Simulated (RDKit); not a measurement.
# C3H3ClO (SMILES CC(Cl)=C=O): levels of theory compared

Aim: a comparison of 3 runs (MMFF94, UFF, extended Hückel) of C3H3ClO. Input form: a Python script.

The calculation is run with RDKit 2026.09.1.

1 further run of the same task is left out (set aside as unsound or not needed).

### 1 The system as given

C3H3ClO has 8 atoms, charge 0, and is taken as a singlet. SMILES: `CC(Cl)=C=O`. Geometry: relaxed at GFN2-xTB.

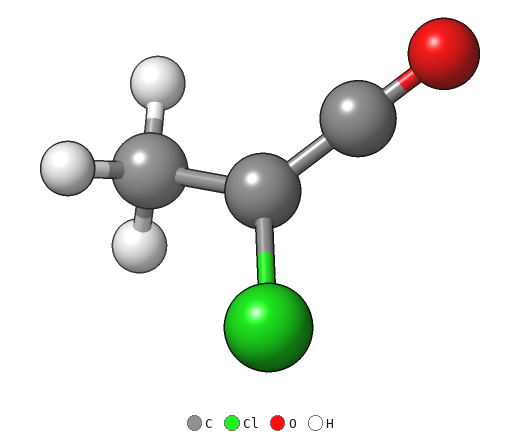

Viewed from a chosen angle; carbon grey, chlorine green, oxygen red, hydrogen white.

### 2 The energy at MMFF94 (run 1)

Input file mol.sdf:

```

     RDKit          3D

  8  7  0  0  0  0  0  0  0  0999 V2000
   -0.6873   -0.6131    0.4072 C   0  0  0  0  0  0  0  0  0  0  0  0
    0.4854    0.2280    0.0127 C   0  0  0  0  0  0  0  0  0  0  0  0
    1.8919    0.1892    1.0645 Cl  0  0  0  0  0  0  0  0  0  0  0  0
    0.5774    0.9898   -1.0342 C   0  0  0  0  0  0  0  0  0  0  0  0
    0.6671    1.6761   -1.9709 O   0  0  0  0  0  0  0  0  0  0  0  0
   -1.0496   -0.3142    1.3897 H   0  0  0  0  0  0  0  0  0  0  0  0
   -1.4862   -0.4932   -0.3196 H   0  0  0  0  0  0  0  0  0  0  0  0
   -0.3985   -1.6627    0.4505 H   0  0  0  0  0  0  0  0  0  0  0  0
  2  1  1  0
  3  2  1  0
  4  2  2  0
  5  4  2  0
  6  1  1  0
  7  1  1  0
  8  1  1  0
M  END
$$$$
```

Input file job.py:

```python
# MMFF94 energy with RDKit
import json
import numpy as np
from rdkit import Chem
from rdkit.Chem import AllChem

mol = Chem.MolFromMolFile("mol.sdf", removeHs=False)
symbols = [a.GetSymbol() for a in mol.GetAtoms()]
start = mol.GetConformer().GetPositions().copy()

props = AllChem.MMFFGetMoleculeProperties(mol, mmffVariant="MMFF94")
ff = AllChem.MMFFGetMoleculeForceField(mol, props)
e = ff.CalcEnergy()
g = np.array(ff.CalcGrad()).reshape(-1, 3)
print(f"MMFF94 energy {e:.5f} kcal/mol, gradient norm {np.linalg.norm(g):.4f} kcal/mol/angstrom")
print("atom  type  charge   gradient")
for i, a in enumerate(symbols):
    print(f"{a:<2}{i + 1:<3} {props.GetMMFFAtomType(i):4d} {props.GetMMFFPartialCharge(i):8.4f}  " + " ".join(f"{c:9.4f}" for c in g[i]))
names = ["Bond", "Angle", "StretchBend", "Oop", "Torsion", "VdW", "Ele"]
terms = []
for name in names:
    for other in names:
        getattr(props, f"SetMMFF{other}Term")(other == name)
    terms.append(AllChem.MMFFGetMoleculeForceField(mol, props).CalcEnergy())
    print(f"{name:<12} {terms[-1]:11.5f} kcal/mol")
json.dump(dict(symbols=symbols, start=start.tolist(), energy=e, gradient=g.tolist(), charges_other=[props.GetMMFFPartialCharge(i) for i in range(len(symbols))], atom_types=[str(props.GetMMFFAtomType(i)) for i in range(len(symbols))], energy_term_names=names, energy_terms=terms), open("results.json", "w"))
```

Launch:

```bash
$ python job.py
```

The log of the run:

```text
MMFF94 energy 2.04491 kcal/mol, gradient norm 44.9653 kcal/mol/angstrom
atom  type  charge   gradient
C 1      1   0.1382   -13.9826   -7.1773    1.1668
C 2      2   0.0668    -6.3509    3.1109   -8.9051
Cl3     12  -0.1400    13.0780    0.2482    8.9070
C 4      4   0.4220    -1.9386   13.8475  -21.7312
O 5      7  -0.4870    -0.5017  -14.5264   20.9098
H 6      5   0.0000     2.8712   -1.0507   -2.7055
H 7      5   0.0000     6.3717    1.9013    1.5896
H 8      5   0.0000     0.4529    3.6465    0.7686
Bond             0.53415 kcal/mol
Angle            0.14704 kcal/mol
StretchBend      0.15128 kcal/mol
Oop              0.00001 kcal/mol
Torsion          0.00000 kcal/mol
VdW              1.18704 kcal/mol
Ele              0.02539 kcal/mol
```

Run time: 0.28 s. Hardware: 1 thread of Arm Neoverse N1, shared host.

### 3 The energy at UFF (run 2)

mol.sdf is that of step 2.

Input file job.py:

```python
# UFF energy with RDKit
import json
import numpy as np
from rdkit import Chem
from rdkit.Chem import AllChem

mol = Chem.MolFromMolFile("mol.sdf", removeHs=False)
symbols = [a.GetSymbol() for a in mol.GetAtoms()]
start = mol.GetConformer().GetPositions().copy()

ff = AllChem.UFFGetMoleculeForceField(mol)
e = ff.CalcEnergy()
g = np.array(ff.CalcGrad()).reshape(-1, 3)
print(f"UFF energy {e:.5f} kcal/mol, gradient norm {np.linalg.norm(g):.4f} kcal/mol/angstrom")
json.dump(dict(symbols=symbols, start=start.tolist(), energy=e, gradient=g.tolist()), open("results.json", "w"))
```

Launch:

```bash
$ python job.py
```

The log of the run:

```text
UFF energy 6.85363 kcal/mol, gradient norm 166.9399 kcal/mol/angstrom
```

Run time: 0.26 s. Hardware: 1 thread of Arm Neoverse N1, shared host.

### 4 The charge distribution at extended Hückel (run 3)

Input file mol.xyz:

```xyz
8

C     -0.687320    -0.613130     0.407250
C      0.485350     0.228030     0.012710
Cl     1.891880     0.189240     1.064510
C      0.577350     0.989820    -1.034170
O      0.667070     1.676060    -1.970900
H     -1.049610    -0.314170     1.389680
H     -1.486210    -0.493150    -0.319570
H     -0.398520    -1.662690     0.450490
```

Input file ff.py:

```python
import json
import numpy as np
from rdkit import Chem
from rdkit.Chem import AllChem
from rdkit.Chem import rdDetermineBonds
from rdkit.Chem import rdEHTTools

mol = Chem.MolFromXYZFile("mol.xyz")
symbols = [a.GetSymbol() for a in mol.GetAtoms()]
start = mol.GetConformer().GetPositions().copy()

ok, res = rdEHTTools.RunMol(mol, keepOverlapAndHamiltonianMatrices=True)
if not ok:
    raise RuntimeError("the extended Hueckel run failed")
eps = np.array(res.GetOrbitalEnergies())
nel = res.numElectrons
homo = (nel + 1) // 2 - 1
print(f"{res.numOrbitals} orbitals, {nel} valence electrons, sum of one-electron energies {res.totalEnergy:.4f} eV")
for i in range(max(0, homo - 5), min(len(eps), homo + 6)):
    print(f"{i + 1:4d} {eps[i]:10.4f} eV", "(HOMO)" if i == homo else "(LUMO)" if i == homo + 1 else "")
q = np.array(res.GetAtomicCharges())
print("Mulliken charges:", " ".join(f"{a}{i + 1}={c:+.3f}" for i, (a, c) in enumerate(zip(symbols, q))))
op = res.GetReducedOverlapPopulationMatrix()
pairs = [(k, i, op[i * (i + 1) // 2 + k]) for i in range(len(symbols)) for k in range(i) if abs(op[i * (i + 1) // 2 + k]) > 0.1]
print("reduced overlap populations above 0.1")
for k, i, p in pairs:
    print(f"  {symbols[k]}{k + 1}-{symbols[i]}{i + 1} {p:7.3f}")
json.dump(dict(symbols=symbols, start=start.tolist(), energy=res.totalEnergy * 23.060548, homo=eps[homo], lumo=eps[homo + 1] if homo + 1 < len(eps) else None, orbital_energies=eps.round(4).tolist(), charges_mulliken=q.tolist(), bond_orders=[[k + 1, i + 1, round(p, 4)] for k, i, p in pairs], nel=nel), open("results.json", "w"))
```

Launch:

```bash
$ python ff.py
```

The log of the run:

```text
23 orbitals, 28 valence electrons, sum of one-electron energies -519.5534 eV
   9   -15.5334 eV
  10   -14.8744 eV
  11   -14.5090 eV
  12   -14.3421 eV
  13   -13.1376 eV
  14   -11.3818 eV (HOMO)
  15    -8.6047 eV (LUMO)
  16    -6.0629 eV
  17     4.3971 eV
  18     5.6377 eV
  19     7.0867 eV
Mulliken charges: C1=-0.031 C2=+0.127 Cl3=-0.083 C4=+0.802 O5=-0.885 H6=+0.025 H7=+0.021 H8=+0.025
reduced overlap populations above 0.1
  C1-C2   0.760
  C2-Cl3   0.632
  C2-C4   1.390
  C4-O5   1.055
  C1-H6   0.786
  C1-H7   0.794
  C1-H8   0.785
```

Wall time 0.28 s (1 thread of Arm Neoverse N1, shared host).

Atomic charges (e):

```tsv
atom	Mulliken
C1	-0.031
C2	+0.127
Cl3	-0.083
C4	+0.802
O5	-0.885
H6	+0.025
H7	+0.021
H8	+0.025
```

### 5 All runs side by side

```tsv
run	level	task	energy (Eh)	largest force (eV/Å)	wall time
1	MMFF94	energy	0.003259	1.121	0.28 s
2	UFF	energy	0.010922	4.869	0.26 s
3	extended Hückel	properties	-19.093236	–	0.28 s
```

### 6 Summary of results

| quantity | value |
| --- | --- |
| run 3: sum of orbital energies | -19.09324 Eh |
| run 3: HOMO energy | -11.38 eV |
| run 3: LUMO energy | -8.60 eV |
| run 3: HOMO–LUMO gap | 2.78 eV |

In words: Force-field and semi-empirical energies have zeros of their own, so their totals don't compare. All runs together took 0.82 s, the longest 0.28 s.
